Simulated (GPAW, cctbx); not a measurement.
# Spherical atoms fitted to a bonded crystal: CaCl₂

CaCl₂, tetragonal, space group P4₂/mnm (No. 136), a = 6.430 Å and c = 4.227 Å. X-ray intensities were simulated from a density by PBE in GPAW (a 450 eV cutoff and 3 × 3 × 5 k-points), with known thermal motion and noise (60,000 counts for the strongest reflection, and 0.5 % on top), and then refined in cctbx with spherical atoms, as is usual. The goodness of fit tells how far the misfit exceeds the noise, for three ranges of the data; d is the spacing of the reflecting planes.

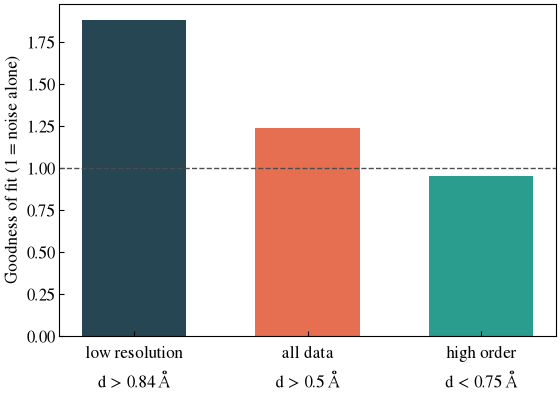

With the low-resolution data alone the goodness of fit is 1.9, with the high-order data 1.0. The shared and shifted outer electrons show at low angles; at high angles the cores do nearly all of the scattering, and they stay spherical. In all three fits the displacement parameters stay within 5 % or three standard uncertainties of the true ones.

The structure is taken as given: this run doesn't tell whether it is the form that the compound takes at room conditions.

Run times and hardware (CaCl2), on shared hosts:

| program | run | level | atoms | k-mesh | cutoff | hardware | runs | wall time |
| --- | --- | --- | --- | --- | --- | --- | --- | --- |
| GPAW | SCF and density | PBE | 6 | 5×3×3 | 450 eV | 4 MPI ranks of AMD EPYC 9B45 (Zen 5) | 1 | 5.5 s |
| cctbx | simulated reflections | – | – | – | – | 1 thread of AMD EPYC 9B45 (Zen 5) | 1 | 0.18 s |
| cctbx | refinement | – | – | – | – | 1 thread of AMD EPYC 9B45 (Zen 5) | 3 | 0.2 to 0.21 s each |

Each time is that of one step. Some steps read the files of earlier runs, which need not all be listed here.
